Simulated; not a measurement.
# HfC/BP/TaC: conductance against the thickness of the layer, part 3 of 7

How fast does the current through HfC/BP/TaC fall with each added layer? The lower electrode is HfC rock salt(111), the upper one TaC rock salt(111); the barrier is BP zinc blende(111) (whole bilayers). In the first transport cell, after relaxation, the nearest pair of electrode and barrier is C–P at 2.42 Å, at a slant, at the lower face and C–B at 2.90 Å, at a slant, too long for a bond, at the upper one. A gap without bonds adds to the barrier. All share a net of side 3.217 Å, which strains the lower electrode by -2.2 %, the upper one by +1.6 % and the barrier by +0.0 %, against typed lattice constants near PBE's. The first steps treat the bulk electrodes alone.

PBE DFT, plane waves, PAW files (the session's first sound run).

So far: The starting structure; The strained electrode, electrode HfC rock salt(111); Layer spacing of the electrode, electrode TaC rock salt(111).

The structure was built from a prototype and need not be the compound's stable phase.

## (4) Relaxation

System of this step: HfC/BP/TaC. The cell holds 14 atoms: 2 Hf, 4 C, 3 P, 3 B and 2 Ta. Cell: a = 3.217 Å, b = 3.217 Å, c = 32.037 Å, α = 90.0°, β = 90.0°, γ = 120.0°. Vacuum lies along c.

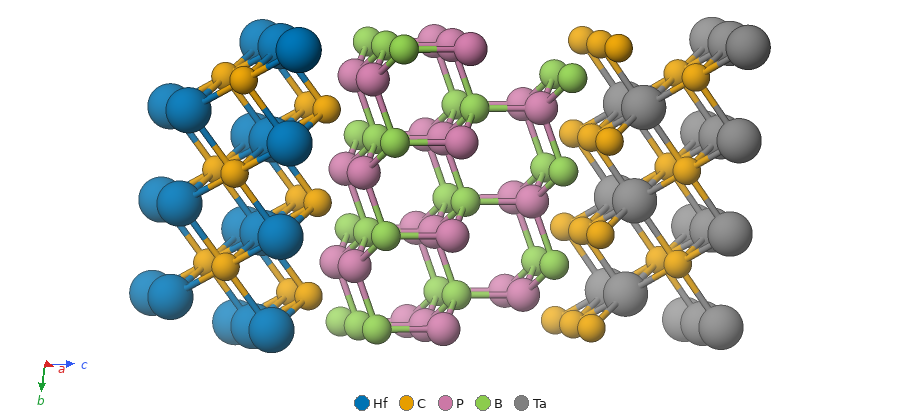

The cell of this step (hafnium blue, carbon orange, phosphorus pink, boron green, tantalum grey). Bonds to atoms that aren't drawn are left out. 2×3×1 cells are drawn. Some periodic images of atoms are drawn too.

Tunnelling depends exponentially on distance, so the interfaces are relaxed first. A short slab in vacuum serves: only the barrier and the layers next to it are taken over, and later cells can add or drop layers in the barrier's middle. The dipole correction removes the field that unlike faces would set up across the vacuum.

Input file input.yaml:

```yaml
crystal:
  lattice:
    - [3.217, 0.0, 0.0]
    - [-1.6085, 2.786003724, 0.0]
    - [0.0, 0.0, 32.0366296239]
  atoms:
    - { symbol: Hf, position: [0.33333333, 0.66666667, 0.2497141583] }
    - { symbol: C, position: [0.66666667, 0.33333333, 0.2922480524] }
    - { symbol: Hf, position: [0.0, 0.0, 0.3347819466] }
    - { symbol: C, position: [0.33333333, 0.66666667, 0.3773158407] }
    - { symbol: P, position: [0.66666667, 0.33333333, 0.4116515375] }
    - { symbol: B, position: [0.0, 0.0, 0.432152568] }
    - { symbol: P, position: [0.0, 0.0, 0.4936556594] }
    - { symbol: B, position: [0.33333333, 0.66666667, 0.5141566899] }
    - { symbol: P, position: [0.33333333, 0.66666667, 0.5756597813] }
    - { symbol: B, position: [0.66666667, 0.33333333, 0.5961608118] }
    - { symbol: C, position: [0.0, 0.0, 0.6304965086] }
    - { symbol: Ta, position: [0.33333333, 0.66666667, 0.6704262863] }
    - { symbol: C, position: [0.66666667, 0.33333333, 0.710356064] }
    - { symbol: Ta, position: [0.0, 0.0, 0.7502858417] }
kpoints:
  mp_grid: { grid: [8, 8, 1] }
scf:
  occupations: { method: fermi_dirac, width: 0.1 }
  max_iter: 150
hamiltonian:
  xc: pbe
efield:
  axis: 3
  dipole_correction: true
relax:
  f_tol: 0.04
  max_steps: 60
output:
  forces: true
```

The run is started by

```console
dft run input.yaml --threads 4 --pin off --max-ram 10240MiB --backend cpu --events-out ev --progress --plain --runs-dir out
```

Numbers of over 12 decimals in the logs are rounded to 6 here.

What it wrote:

```text
[...]
Crystal: 14 atoms, lattice volume = 287.131 Å³
Basis set: ecut = 420 eV, 5699 PW (Γ), exchange–correlation on 48×48×432 points (8 copies of the dense FFT grid, shifted against one another)
Bands: 73, of which v1, the nominal top of the filled ones, is band 59 counted from 1 (58 counted from 0)
Symmetry: 6 space group operations
[...]
k-points: 10 of 64 (time reversal used)
[...]
SCF iter   1: F=—  HF=-55040.989753 eV  |F-HF|=—  |Δ(HF+E_count)|=         —  Δρ=1.37e-2  dr2=4.45e1  ethr=1.77e-3  p=0.009 e·Å  D=5.90e-3 V/Å  ΔV_dip=-0.19 eV  dr2_dipole=4.84e1  V_vac-E_F(+/−)=4.96/5.16 eV  ⟨swp⟩=8.2  Hψ=3713  notcnv=0  defer=2
efield: sawtooth ramp at fractional position 0.9500 (placed from the atoms, in the widest stretch of the axis that holds none; the zero of the levels goes with the place), width 0.1000; the density the first Hamiltonian is built on has a dipole p = 0.009 e·Å; the dipole correction subtracts the counter field D = 5.90e-3 V/Å, which shifts the + side's vacuum level by -0.19 eV against the − side's; the planar-averaged density in the ramp window peaks in size at 1.2e-4 e/Å³
[...]
SCF iter   2: F=—  HF=-55040.682737 eV  |F-HF|=—  |Δ(HF+E_count)|=   3.07e-1  Δρ=8.01e-3  dr2=1.26e1  ethr=1.77e-3  p=-0.034 e·Å  D=-2.14e-2 V/Å  ΔV_dip=0.69 eV  dr2_dipole=1.55e1  V_vac-E_F(+/−)=4.98/4.30 eV  ⟨swp⟩=2.7  Hψ=1024  notcnv=0  defer=10
[...]
SCF iter   8: F=-55040.603932 eV  HF=-55040.603962 eV  |F-HF|=2.96e-5  |Δ(HF+E_count)|=   4.51e-6  Δρ=4.19e-5  dr2=2.41e-5  ethr=3.39e-8  p=-0.018 e·Å  D=-1.13e-2 V/Å  ΔV_dip=0.36 eV  dr2_dipole=3.20e-6  V_vac-E_F(+/−)=4.82/4.46 eV  ⟨swp⟩=4.3  Hψ=3333  notcnv=0
SCF 1 converged in 8 iterations: F = -55040.603932 eV  dr2 = 2.41e-5
[...]
relax step   1: F+E_penalty+E_count = -55040.60393248 eV  Δ(F+E_penalty+E_count) = +0.000e0 eV  max|allowed force component| = 2.622e0 eV/Å  Δτ_max = 0.0000 Å  (8 SCF iters, dr2 threshold 4.00e-5 eV, accepted)
[...]
SCF iter   1: F=—  HF=-55041.745515 eV  |F-HF|=—  |Δ(HF+E_count)|=         —  Δρ=1.56e-2  dr2=1.19e1  ethr=3.10e-3  p=-0.018 e·Å  D=-1.13e-2 V/Å  ΔV_dip=0.36 eV  dr2_dipole=4.83e0  V_vac-E_F(+/−)=4.96/4.60 eV  ⟨swp⟩=6.0  Hψ=2084  notcnv=0  defer=3
efield: sawtooth ramp at fractional position 0.9500 (handed on by an earlier solve), width 0.1000; the density the first Hamiltonian is built on has a dipole p = -0.018 e·Å; the dipole correction subtracts the counter field D = -1.13e-2 V/Å, which shifts the + side's vacuum level by +0.36 eV against the − side's; the planar-averaged density in the ramp window peaks in size at 9.7e-6 e/Å³
[...]
SCF iter   2: F=—  HF=-55041.481692 eV  |F-HF|=—  |Δ(HF+E_count)|=   2.64e-1  Δρ=7.20e-3  dr2=3.56e-1  ethr=3.10e-3  p=-0.011 e·Å  D=-7.07e-3 V/Å  ΔV_dip=0.23 eV  dr2_dipole=5.67e-2  V_vac-E_F(+/−)=4.69/4.46 eV  ⟨swp⟩=2.1  Hψ=996  notcnv=0  defer=15
[...]
SCF iter   8: F=-55041.440295 eV  HF=-55041.440344 eV  |F-HF|=4.93e-5  |Δ(HF+E_count)|=   5.43e-6  Δρ=5.91e-5  dr2=4.38e-5  ethr=8.47e-8  p=-0.010 e·Å  D=-6.19e-3 V/Å  ΔV_dip=0.20 eV  dr2_dipole=2.85e-6  V_vac-E_F(+/−)=4.73/4.53 eV  ⟨swp⟩=3.9  Hψ=3110  notcnv=0
SCF 2 converged in 8 iterations: F = -55041.440295 eV  dr2 = 4.38e-5
relax step   2: F+E_penalty+E_count = -55041.44029466 eV  Δ(F+E_penalty+E_count) = -8.364e-1 eV  max|allowed force component| = 2.068e0 eV/Å  Δτ_max = 0.1948 Å  (8 SCF iters, dr2 threshold 1.00e-4 eV, accepted)
SCF iter   1: F=—  HF=-55042.169586 eV  |F-HF|=—  |Δ(HF+E_count)|=         —  Δρ=1.55e-2  dr2=6.87e0  ethr=3.10e-3  p=-0.010 e·Å  D=-6.18e-3 V/Å  ΔV_dip=0.20 eV  dr2_dipole=4.09e-3  V_vac-E_F(+/−)=4.76/4.56 eV  ⟨swp⟩=5.6  Hψ=2024  notcnv=0  defer=8
[...]
SCF iter   7: F=-55041.933998 eV  HF=-55041.934033 eV  |F-HF|=3.51e-5  |Δ(HF+E_count)|=   1.16e-5  Δρ=6.51e-5  dr2=4.17e-5  ethr=8.47e-8  p=-0.011 e·Å  D=-7.15e-3 V/Å  ΔV_dip=0.23 eV  dr2_dipole=2.57e-8  V_vac-E_F(+/−)=4.77/4.54 eV  ⟨swp⟩=4.1  Hψ=3051  notcnv=0
WARN: efield: at this solve's end the planar-averaged density reaches 1.24e-5 e/Å³ inside the ramp window [0.9188, 0.0812] (bound 1e-5 e/Å³); the window's nearer edge stands 5.30 Å from this solve's nearest atom along the axis. Its work functions, free energy, forces, stress, dipole, levels and responses can be off, and this figure does not tell by how much. A short vacuum, a low `basis.ecutwfc` or `basis.ecutrho_ratio` and negative occupations (`scf.occupations.method`) can put density there. See the manual's quickstart, § The vacuum guard
SCF 3 converged in 7 iterations: F = -55041.933998 eV  dr2 = 4.17e-5
relax step   3: F+E_penalty+E_count = -55041.93399814 eV  Δ(F+E_penalty+E_count) = -4.937e-1 eV  max|allowed force component| = 1.582e0 eV/Å  Δτ_max = 0.1948 Å  (7 SCF iters, dr2 threshold 1.00e-4 eV, accepted)
[... from here on, the SCF cycles and remarks between the steps are left out ...]
relax step   4: F+E_penalty+E_count = -55042.34294555 eV  Δ(F+E_penalty+E_count) = -4.089e-1 eV  max|allowed force component| = 8.030e-1 eV/Å  Δτ_max = 0.1955 Å  (7 SCF iters, dr2 threshold 1.00e-4 eV, accepted)
relax step   5: F+E_penalty+E_count = -55042.52823315 eV  Δ(F+E_penalty+E_count) = -1.853e-1 eV  max|allowed force component| = 6.510e-1 eV/Å  Δτ_max = 0.2000 Å  (7 SCF iters, dr2 threshold 1.00e-4 eV, accepted)
relax step   6: F+E_penalty+E_count = -55042.60278469 eV  Δ(F+E_penalty+E_count) = -7.455e-2 eV  max|allowed force component| = 2.282e-1 eV/Å  Δτ_max = 0.1913 Å  (7 SCF iters, dr2 threshold 1.00e-4 eV, accepted)
relax step   7: F+E_penalty+E_count = -55042.60796052 eV  Δ(F+E_penalty+E_count) = -5.176e-3 eV  max|allowed force component| = 5.806e-2 eV/Å  Δτ_max = 0.0553 Å  (7 SCF iters, dr2 threshold 6.40e-6 eV, accepted)
relax step   8: F+E_penalty+E_count = -55042.60835759 eV  Δ(F+E_penalty+E_count) = -3.971e-4 eV  max|allowed force component| = 4.556e-2 eV/Å  Δτ_max = 0.0053 Å  (6 SCF iters, accepted)
relax step   9: F+E_penalty+E_count = -55042.60905634 eV  Δ(F+E_penalty+E_count) = -6.988e-4 eV  max|allowed force component| = 7.170e-2 eV/Å  Δτ_max = 0.0088 Å  (8 SCF iters, accepted)
relax step  10: F+E_penalty+E_count = -55042.61551022 eV  Δ(F+E_penalty+E_count) = -6.454e-3 eV  max|allowed force component| = 3.786e-1 eV/Å  Δτ_max = 0.0609 Å  (8 SCF iters, dr2 threshold 3.17e-6 eV, accepted)
relax step  11: F+E_penalty+E_count = -55042.59591567 eV  Δ(F+E_penalty+E_count) = +1.959e-2 eV  max|allowed force component| = 7.336e-1 eV/Å  Δτ_max = 0.0829 Å  (7 SCF iters, dr2 threshold 1.00e-4 eV, rejected (line search))
relax step  12: F+E_penalty+E_count = -55042.62692193 eV  Δ(F+E_penalty+E_count) = -1.141e-2 eV  max|allowed force component| = 4.599e-1 eV/Å  Δτ_max = 0.0414 Å  (10 SCF iters, accepted)
relax step  13: F+E_penalty+E_count = -55042.60819198 eV  Δ(F+E_penalty+E_count) = +1.873e-2 eV  max|allowed force component| = 6.125e-1 eV/Å  Δτ_max = 0.0959 Å  (7 SCF iters, dr2 threshold 1.00e-4 eV, rejected (line search))
relax step  14: F+E_penalty+E_count = -55042.64554780 eV  Δ(F+E_penalty+E_count) = -1.863e-2 eV  max|allowed force component| = 9.617e-2 eV/Å  Δτ_max = 0.0479 Å  (10 SCF iters, accepted)
relax step  15: F+E_penalty+E_count = -55042.64701253 eV  Δ(F+E_penalty+E_count) = -1.465e-3 eV  max|allowed force component| = 1.604e-1 eV/Å  Δτ_max = 0.0500 Å  (9 SCF iters, accepted)
relax step  16: F+E_penalty+E_count = -55042.64949219 eV  Δ(F+E_penalty+E_count) = -2.480e-3 eV  max|allowed force component| = 1.617e-2 eV/Å  Δτ_max = 0.0129 Å  (7 SCF iters, dr2 threshold 1.61e-6 eV, accepted)
[...]
SCF iter   2: F=-55042.649492 eV  HF=-55042.649492 eV  |F-HF|=2.00e-7  |Δ(HF+E_count)|=   3.37e-5  Δρ=2.25e-6  dr2=9.85e-8  ethr=6.75e-11  p=-0.010 e·Å  D=-6.29e-3 V/Å  ΔV_dip=0.20 eV  dr2_dipole=7.64e-8  V_vac-E_F(+/−)=4.76/4.56 eV  ⟨swp⟩=5.8  Hψ=2783  notcnv=0
[...]
SCF 17 converged in 2 iterations: F = -55042.649492 eV  dr2 = 9.85e-8
relax step  17: F+E_penalty+E_count = -55042.64949213 eV  Δ(F+E_penalty+E_count) = +6.419e-8 eV  max|allowed force component| = 1.618e-2 eV/Å  Δτ_max = 0.0000 Å  (2 SCF iters, accepted)
SCF converged after 2 iterations
Free energy (F): -55042.649492 eV
[...]
Internal energy: -55042.397617 eV  (E = F + TS)
E sigma→0 (E₀):  -55042.523555 eV
Entropy (-TS):   -0.251875 eV (-17.991 meV/atom)
Fermi energy:    6.969598 eV
Dipole field:    D = -0.005979 V/Å  (p = -0.009487 e·Å, saw-weighted, corrected)
Work function:   Φ+ = 4.7537 eV   Φ− = 4.5623 eV
Levels:          The Fermi level and band energies are counted from a zero that moves with the ramp; work functions are not
Vacuum region:   at the solve's end the planar-averaged density reaches 2.70e-5 e/Å³ inside the ramp window [0.9188, 0.0812] (bound 1e-5 e/Å³)
[...]
--- Forces (eV/Å), atoms counted from 1 ---
  atom   1  Hf    -0.00000000     0.00000000     0.00217228
  atom   2  C      0.00000000    -0.00000000    -0.00991767
  atom   3  Hf    -0.00000000     0.00000000    -0.00549086
  atom   4  C     -0.00000000     0.00000000    -0.00356622
  atom   5  P      0.00000000    -0.00000000     0.00828396
  atom   6  B      0.00000000    -0.00000000     0.01616663
  atom   7  P     -0.00000000     0.00000000     0.01416912
  atom   8  B      0.00000000    -0.00000000    -0.00442219
  atom   9  P     -0.00000000     0.00000000    -0.00901452
  atom  10  B      0.00000000    -0.00000000    -0.00329534
  atom  11  C      0.00000000    -0.00000000    -0.00747574
  atom  12  Ta     0.00000000    -0.00000000     0.00304231
  atom  13  C     -0.00000000     0.00000000    -0.00388559
  atom  14  Ta     0.00000000    -0.00000000     0.00311469
  max |Σ_I F_I| component: 1.19e-4 eV/Å
--- Relaxed structure (17 steps of the walk, 15 accepted, 0 SCFs on fresh bases) ---
  F+E_penalty+E_count = -55042.64949213 eV   max|allowed force component| = 1.618e-2 eV/Å
  atoms:
    - { symbol: Hf, position: [0.333333, 0.666667, 0.237650] }
    - { symbol: C, position: [0.666667, 0.333333, 0.272980] }
    - { symbol: Hf, position: [-6.182259325609404e-18, -1.3028127166247821e-17, 0.322018] }
    - { symbol: C, position: [0.333333, 0.666667, 0.357317] }
    - { symbol: P, position: [0.666667, 0.333333, 0.405500] }
    - { symbol: B, position: [4.2688267953129034e-18, -1.3028127166248e-17, 0.428841] }
    - { symbol: P, position: [4.4028981422623984e-18, -1.3028127166248014e-17, 0.490465] }
    - { symbol: B, position: [0.333333, 0.666667, 0.510793] }
    - { symbol: P, position: [0.333333, 0.666667, 0.573838] }
    - { symbol: B, position: [0.666667, 0.333333, 0.588542] }
    - { symbol: C, position: [3.84570668065058e-17, -1.3028127166248014e-17, 0.658107] }
    - { symbol: Ta, position: [0.333333, 0.666667, 0.688565] }
    - { symbol: C, position: [0.666667, 0.333333, 0.736189] }
    - { symbol: Ta, position: [2.779937498575257e-17, -1.3028127166248014e-17, 0.768257] }
```

Elapsed: 41 s, on 4 threads of Intel Xeon 6975P-C (Granite Rapids), shared host; peak memory 0.93 GiB.

Step by step:

| step | energy less that of the first step (eV) | largest force component (eV/Å) |
| --- | --- | --- |
| 1 | 0.0000 | 2.6215 |
| 2 | -0.8364 | 2.0679 |
| 3 | -1.3301 | 1.5821 |
| 4 | -1.7390 | 0.8030 |
| 5 | -1.9243 | 0.6510 |
| 6 | -1.9989 | 0.2282 |
| 7 | -2.0040 | 0.0581 |
| 8 | -2.0044 | 0.0456 |
| 9 | -2.0051 | 0.0717 |
| 10 | -2.0116 | 0.3786 |
| 11 | -1.9920 | 0.7336 |
| 12 | -2.0230 | 0.4599 |
| 13 | -2.0043 | 0.6125 |
| 14 | -2.0416 | 0.0962 |
| 15 | -2.0431 | 0.1604 |
| 16 | -2.0456 | 0.0162 |
| 17 | -2.0456 | 0.0162 |

Relaxation steps 11, 13 were tried and not accepted.

Forces are held to the 6 operations that the run works with; a distortion that breaks them can't arise in this run.

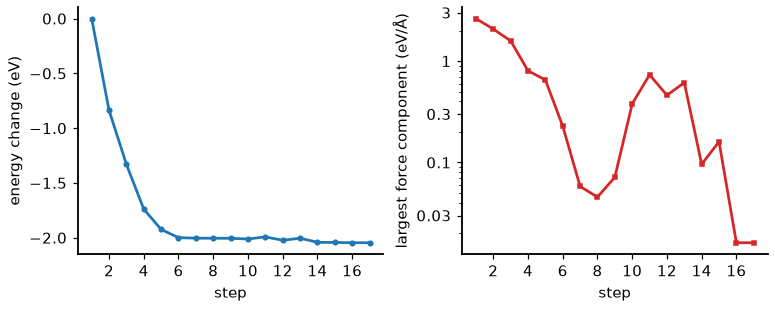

Energy and largest force along the relaxation.

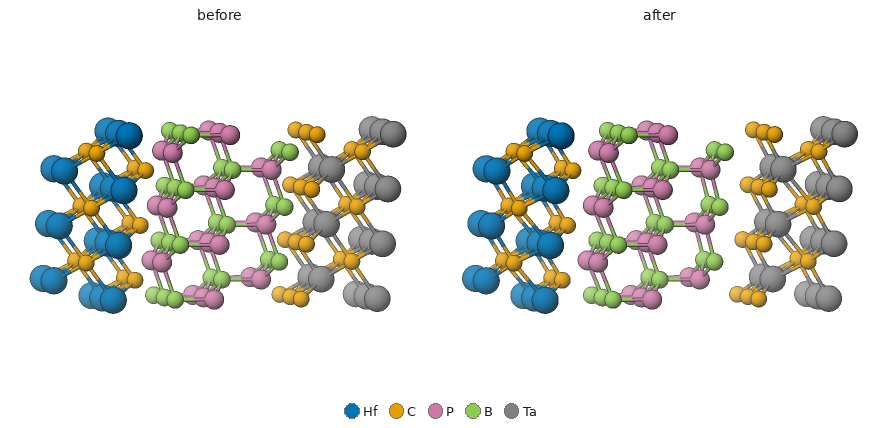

The structure before and after the relaxation, drawn at the same scale. Bonds to atoms that aren't drawn are left out.

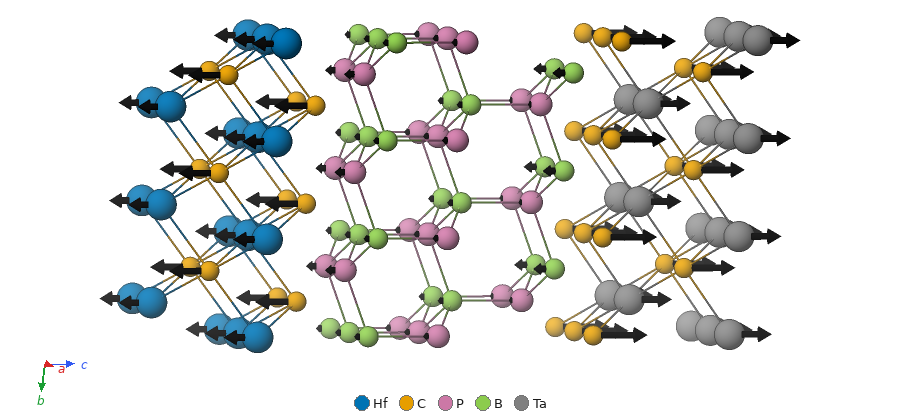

Displacements in the relaxation, exaggerated; the longest in the cell stands for 0.88 Å. Bonds to atoms that aren't drawn are left out. 2×3×1 cells are drawn. Some periodic images of atoms are drawn too.

The atoms that moved most (Å):

```csv
atom,dx,dy,dz,length
C11,0.000,0.000,0.885,0.885
C13,0.000,0.000,0.828,0.828
C4,0.000,0.000,-0.641,0.641
C2,0.000,0.000,-0.617,0.617
Ta12,0.000,0.000,0.581,0.581
Ta14,0.000,0.000,0.576,0.576
Hf3,0.000,0.000,-0.409,0.409
Hf1,0.000,0.000,-0.386,0.386
```

This step gave:

- free energy: -55042.6495 eV
- Fermi energy: 6.970 eV

The largest force component on a free atom ends at 0.016 eV/Å. At one or more of this run's solves the program warned of density in the dipole ramp over its bound, where dipole, forces and levels can be off.

(Continued in part 4 of 7.)

[Logs are printed without paths, hosts, clocks, repeated set-up lines and the standing remarks that a program may print on its own settings, such as how far it seeks lower states.]

[Hosts, paths, dates, database ids (printed as entryN), source tags and the programs' standing remarks are cut or masked in the printed files.]
